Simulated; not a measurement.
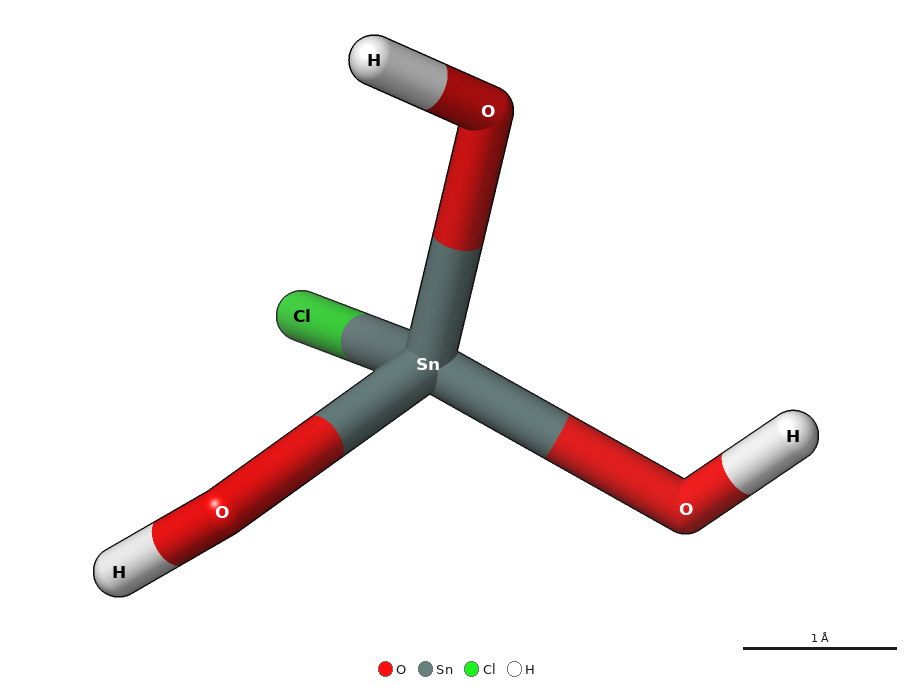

The structure as it stands in the input.

Input file:

```yaml
crystal:
  periodic: [false, false, false]
  atoms:
    - {symbol: O, position_ang: [-0.969030, 0.897603, 1.251386]}
    - {symbol: Sn, position_ang: [-0.035069, 0.065539, -0.231443]}
    - {symbol: O, position_ang: [1.708573, -0.516751, 0.384844]}
    - {symbol: O, position_ang: [-0.916592, -1.527437, -0.881243]}
    - {symbol: Cl, position_ang: [0.060177, 1.616336, -1.933567]}
    - {symbol: H, position_ang: [-1.432445, 1.699785, 0.993993]}
    - {symbol: H, position_ang: [2.050365, 0.018274, 1.106879]}
    - {symbol: H, position_ang: [-0.373778, -2.310449, -0.746649]}
basis:
  gaussian: {orbitals: def2-SVP}
hamiltonian: {xc: {name: r2SCAN}}
md: {timestep: 1 fs, n_steps: 50, ensemble: nvt_langevin, temperature: 1500, initial_velocities: maxwell_boltzmann, friction: 0.01, seed: 585}
```

Command:

```sh
dft run in.yaml --threads 4 --pin off --events-out ev --progress --plain --max-ram 10444MiB
```

Output (its end):

```
mean field -24535.06629315 eV, -901.6470558081 hartree, gradient 1.1e-5 eV, S^2 0.000000; 1 other end points of the search recorded, 0 dependent functions left out
the calculation of the forces begins
reference -24535.06630452 eV, -901.6470562260 hartree; 33, 33 occupied and 68, 68 virtual orbitals, 1089 factors
md step    50: t =    50.00 fs  T =   925.4 K  F+E_penalty+E_count = -24535.06629315 eV  E_kin = 0.956970 eV  (30 SCF iters)
Total energy: -24535.06630452 eV, -901.6470562260 hartree
Atom 0 at    -1.232541     0.801095     1.354681 Å, force     1.360441    -0.494353     1.535433 eV/Å
Atom 1 at    -0.135600     0.097248    -0.062091 Å, force     1.681548    -1.263108    -1.757760 eV/Å
Atom 2 at     1.650265    -0.623511     0.334223 Å, force    -0.570874     0.003142     0.893475 eV/Å
Atom 3 at    -0.820735    -1.609497    -0.864125 Å, force    -2.603425     1.746611     1.201906 eV/Å
Atom 4 at     0.008338     1.475025    -1.977109 Å, force    -0.032442     0.233352     0.289242 eV/Å
Atom 5 at    -2.016453     1.148620     0.993559 Å, force    -1.975250     1.001898    -0.723259 eV/Å
Atom 6 at     2.313041    -0.186348    -0.189519 Å, force     0.707032     0.487521    -0.495758 eV/Å
Atom 7 at    -1.775888    -1.286665    -0.657297 Å, force     1.432971    -1.715064    -0.943279 eV/Å
Dipole moment:    -0.353297     0.422879     0.135069 e Å
```

The calculation finished and met its thresholds.

Run time: a run of the calculation behind this (8 atoms in its input) took 1.9 min on 4 threads of Arm Neoverse V2. The host was shared, and the program was a development build.
